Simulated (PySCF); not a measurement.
CH₂Cl₂SSi

Input file:

```
{"job": {"kind": "inter", "xc": "wB97M-D3(BJ)", "basis": "def2-TZVPD", "pairs": false}, "charge": 0, "multiplicity": 1, "parts": [{"atoms": "0-2", "charge": 0, "multiplicity": 1}, {"atoms": "3-6", "charge": 0, "multiplicity": 1}]}
Cl    -1.094016    -0.064491     0.753471
Si     1.006677    -0.406085     0.968378
Cl     1.375695    -1.826464    -0.603628
C      1.491187    -3.385266     2.261190
S      0.707621    -2.042220     2.704979
H      1.739182    -4.145293     3.008151
H      1.779755    -3.543094     1.213995
```

Run with:

```sh
OMP_NUM_THREADS=1 python cluster_run.py task.json out
```

Geometry: PBE0-D3(BJ)/def2-SVPD.

The calculation used wB97M-D3(BJ)/def2-TZVPD, SCF density, gas phase in PySCF 2.14.0.

### What will maps of the electron density and electron localisation function show?

C–S (1.62 Å): ρ at the midpoint is about 1.7 e/Å³; the ELF peaks at about 0.90 between the atoms (a covalent bond).
C–H (1.09 Å): ρ is about 2.1 e/Å³ halfway; the ELF climbs to about 1 towards the hydrogen, as it does in any bond to H: a covalent bond by its length.

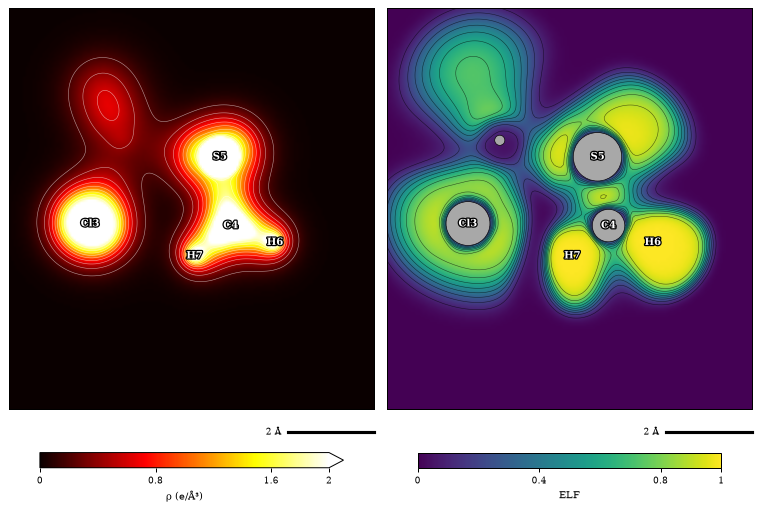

Computed electron density and electron localisation function on the plane of atoms S5, C4 and H7, in this order. Grey discs cover the atomic cores in the ELF map. 

Cost: the PySCF run behind this (7 atoms in its input) needed 69 s (wall time) on one thread of Arm Neoverse V2, with a peak memory of 0.67 GiB. The host was shared, so the time is rough.
